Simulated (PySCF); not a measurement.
C$_{2}$H$_{6}$OZn: geometry relaxation

- system: C$_{2}$H$_{6}$OZn
- method: PBE0-D3(BJ)/def2-SVPD geometry optimisation, gas phase (PySCF 2.14.0)

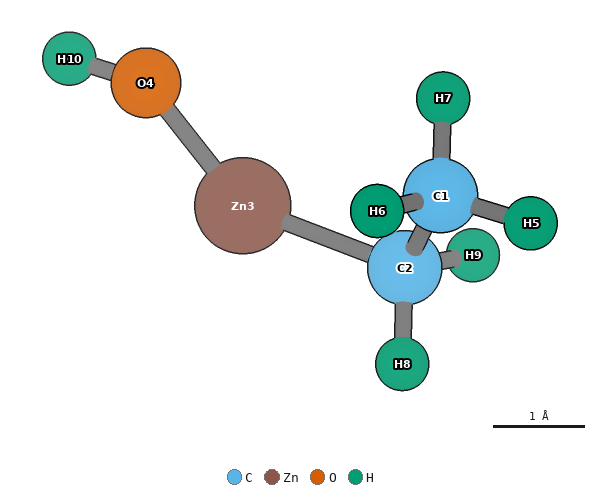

*The structure as given in the input (ball-and-stick view, seen at a tilt; atoms are numbered from 1 in the order of the input). Sticks mark near contacts.*

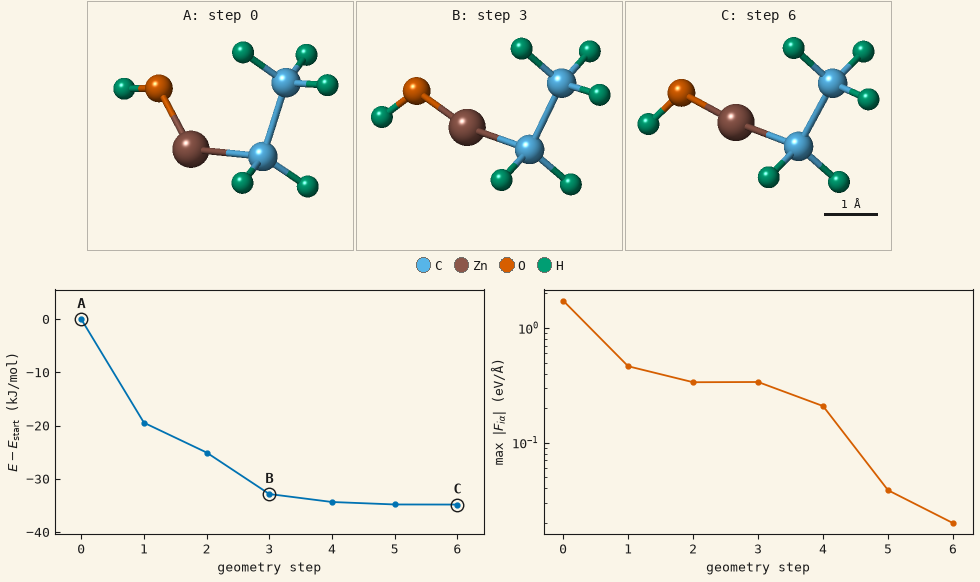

*Frames of the relaxation (ball-and-stick view, seen at a tilt) above the curves, on which the letters mark them (steps are counted from 0).*

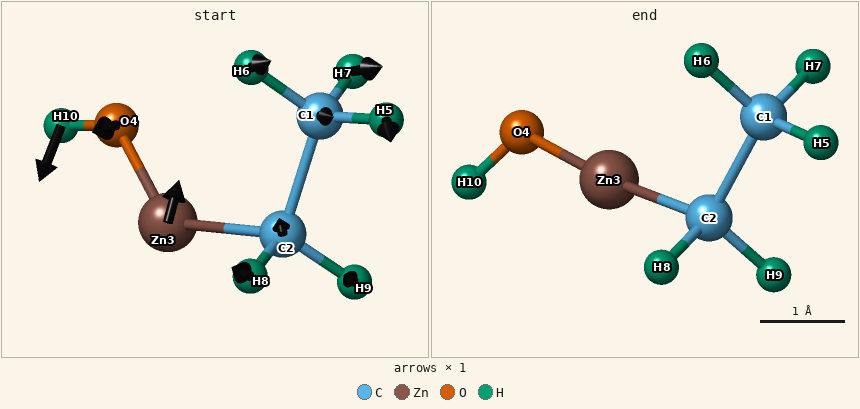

*Before (left) and after (right) the relaxation, at one scale (ball-and-stick view, seen at a tilt). The black arrows give the displacements, at true length.*

After 6 geometry steps the energy has fallen by 34.8 kJ/mol. Largest force component: 1.7 eV/Å at the start, 0.02 eV/Å at the end. H10 moves most after the best rigid fit: 0.73 Å. By element the largest moves are H 0.73 Å, Zn 0.54 Å, O 0.44 Å, C 0.25 Å. Distances before and after: C2–Zn3 2.015 → 1.937 Å, Zn3–O4 1.738 → 1.793 Å, C1–H5 1.092 → 1.102 Å, O4–H10 0.952 → 0.959 Å. Among the angles that change: C2–Zn3–O4 139.8° → 175.0°, Zn3–O4–H10 135.4° → 120.4°, C1–C2–Zn3 108.2° → 114.2°. (Atoms are counted from 1 in the order of the input.)

The input and output of the run follow.

The input
```
{"job": {"xc": "PBE0", "basis": "def2-SVPD", "d3": "d3bj", "grid": 2, "kind": "geom"}, "charge": 0, "multiplicity": 1}
C     -0.581580    -0.998662     0.611620
C     -0.417966    -0.484440    -0.812759
Zn     0.587984     1.259773    -0.739416
O      1.543280     2.194691     0.371635
H     -1.068815    -1.975494     0.597427
H     -1.195376    -0.326177     1.207861
H      0.381505    -1.110723     1.106486
H     -1.394288    -0.376817    -1.277749
H      0.141348    -1.209530    -1.399990
H      2.003908     3.027379     0.334885
```

The first line tells a small driver script what to run in PySCF; the rest is the geometry in Å.

Command:
```bash
OMP_NUM_THREADS=1 python <driver script> task.json out
```

Log
```
step   0  E = -1933.67235044  max force = 0.033682
step   1  E = -1933.67975860  max force = 0.009021
step   2  E = -1933.68189146  max force = 0.006546
step   3  E = -1933.68485957  max force = 0.006576
step   4  E = -1933.68542956  max force = 0.004057
step   5  E = -1933.68560582  max force = 0.000749
step   6  E = -1933.68561250  max force = 0.000386
optimisation converged
```

Trajectory as extended XYZ (Å, eV, eV/Å), 7 frames, from step=0 to step=6
```
10
Properties=species:S:1:pos:R:3:forces:R:3 step=0 energy=-52617.90476
C    -0.5816   -0.9987    0.6116    0.0962   0.2021  -0.4039
C    -0.4180   -0.4844   -0.8128    0.3267   0.8319  -0.0069
Zn    0.5880    1.2598   -0.7394   -1.0231  -1.7320  -0.1891
O     1.5433    2.1947    0.3716    0.7186   0.8374   0.6564
H    -1.0688   -1.9755    0.5974   -0.1615  -0.3295   0.1157
H    -1.1954   -0.3262    1.2079   -0.1721   0.1717   0.3072
H     0.3815   -1.1107    1.1065    0.2614  -0.0621   0.2835
H    -1.3943   -0.3768   -1.2777   -0.3499   0.0931  -0.3039
H     0.1414   -1.2095   -1.4000    0.2464  -0.1871  -0.3482
H     2.0039    3.0274    0.3349    0.0573   0.1745  -0.1107
10
Properties=species:S:1:pos:R:3:forces:R:3 step=1 energy=-52618.10635
C    -0.6174   -1.0505    0.6016   -0.0020  -0.0036  -0.1664
C    -0.4105   -0.4784   -0.8015    0.1710   0.3950  -0.0050
Zn    0.6125    1.2000   -0.6011    0.0364  -0.3016   0.4639
O     1.6260    2.3087    0.3992   -0.1489  -0.1483  -0.1566
H    -1.1276   -2.0244    0.5534   -0.0355  -0.0639   0.0650
H    -1.2329   -0.3887    1.2243   -0.0169   0.0150   0.0842
H     0.3352   -1.2057    1.1249    0.0180  -0.0240   0.0811
H    -1.3774   -0.3243   -1.2966   -0.0450   0.0786  -0.0872
H     0.1537   -1.1879   -1.4214    0.0705   0.0096  -0.0915
H     2.0383    3.1511    0.2172   -0.0476   0.0432  -0.1875
10
Properties=species:S:1:pos:R:3:forces:R:3 step=2 energy=-52618.16439
C    -0.6334   -1.0759    0.6042   -0.0442  -0.0554  -0.1308
C    -0.3922   -0.4596   -0.7779    0.0277   0.1346  -0.0382
Zn    0.6304    1.1787   -0.5361    0.0744  -0.1239   0.3366
O     1.6437    2.3359    0.3848   -0.0053   0.0340  -0.0506
H    -1.1589   -2.0419    0.5254   -0.0067  -0.0024   0.0232
H    -1.2488   -0.4267    1.2436    0.0032   0.0067   0.0120
H     0.3045   -1.2648    1.1463    0.0041  -0.0038   0.0076
H    -1.3454   -0.2693   -1.2924   -0.0089   0.0102  -0.0115
H     0.1777   -1.1499   -1.4183    0.0031  -0.0087  -0.0116
H     2.0224    3.1733    0.1204   -0.0474   0.0087  -0.1367
10
Properties=species:S:1:pos:R:3:forces:R:3 step=3 energy=-52618.24515
C    -0.6895   -1.1599    0.5981   -0.0845  -0.1100   0.0767
C    -0.3341   -0.4081   -0.6869   -0.1590  -0.2665  -0.1031
Zn    0.7093    1.1502   -0.3148   -0.0037   0.0054   0.0029
O     1.7148    2.4585    0.3339    0.2367   0.3381   0.1059
H    -1.2570   -2.0874    0.4030    0.0326   0.0723  -0.0450
H    -1.3086   -0.5527    1.2783    0.0283  -0.0043  -0.0608
H     0.2010   -1.4564    1.1755   -0.0116   0.0230  -0.0668
H    -1.2458   -0.1210   -1.2381    0.0329  -0.0375   0.0466
H     0.2443   -1.0526   -1.3716   -0.0600  -0.0079   0.0544
H     1.9657    3.2295   -0.1774   -0.0118  -0.0127  -0.0108
10
Properties=species:S:1:pos:R:3:forces:R:3 step=4 energy=-52618.26067
C    -0.7101   -1.1891    0.5966   -0.0481  -0.0571   0.0592
C    -0.3193   -0.4000   -0.6547   -0.0569  -0.1375  -0.0102
Zn    0.7410    1.1580   -0.2532   -0.0664  -0.0659  -0.0537
O     1.7471    2.5136    0.3131    0.1435   0.2086   0.0647
H    -1.2886   -2.0976    0.3558    0.0197   0.0454  -0.0358
H    -1.3310   -0.5953    1.2858    0.0195   0.0024  -0.0428
H     0.1655   -1.5203    1.1766   -0.0028   0.0163  -0.0493
H    -1.2186   -0.0877   -1.2116    0.0221  -0.0088   0.0310
H     0.2577   -1.0352   -1.3484   -0.0264   0.0035   0.0367
H     1.9563    3.2535   -0.2600   -0.0042  -0.0069   0.0000
10
Properties=species:S:1:pos:R:3:forces:R:3 step=5 energy=-52618.26546
C    -0.7218   -1.2081    0.5986   -0.0114  -0.0112   0.0217
C    -0.3098   -0.3990   -0.6302    0.0142  -0.0114   0.0216
Zn    0.7573    1.1654   -0.2226   -0.0238  -0.0134  -0.0385
O     1.7641    2.5541    0.2941    0.0122   0.0177   0.0196
H    -1.3067   -2.1009    0.3234   -0.0013   0.0042  -0.0038
H    -1.3431   -0.6211    1.2912    0.0042   0.0014  -0.0024
H     0.1462   -1.5614    1.1748    0.0014  -0.0023  -0.0077
H    -1.2018   -0.0722   -1.1886   -0.0001   0.0099  -0.0034
H     0.2659   -1.0295   -1.3272    0.0068   0.0044  -0.0009
H     1.9496    3.2727   -0.3135   -0.0022   0.0007  -0.0062
10
Properties=species:S:1:pos:R:3:forces:R:3 step=6 energy=-52618.26564
C    -0.7212   -1.2100    0.6010   -0.0025   0.0000  -0.0007
C    -0.3086   -0.4004   -0.6278    0.0093  -0.0010   0.0199
Zn    0.7559    1.1674   -0.2255   -0.0058  -0.0004  -0.0183
O     1.7614    2.5593    0.2901   -0.0043  -0.0026   0.0080
H    -1.3074   -2.1011    0.3239   -0.0028   0.0007   0.0005
H    -1.3413   -0.6224    1.2939    0.0031   0.0016   0.0021
H     0.1470   -1.5652    1.1754    0.0017  -0.0027  -0.0023
H    -1.2004   -0.0733   -1.1866   -0.0012   0.0025  -0.0031
H     0.2677   -1.0303   -1.3249    0.0050   0.0015  -0.0003
H     1.9469    3.2761   -0.3196   -0.0023   0.0004  -0.0057
```

Results in brief

| quantity | value |
| --- | --- |
| outcome | converged |
| total energy | −1933.685613 hartree |
| dipole moment | 1.95 D |
| point group | C1 |
| hardware | 1 CPU thread, shared host |
| wall time | 60 s |
| peak memory | 0.64 GiB |

Hardware used: one thread of Arm Neoverse V1. The machine was shared with other jobs.
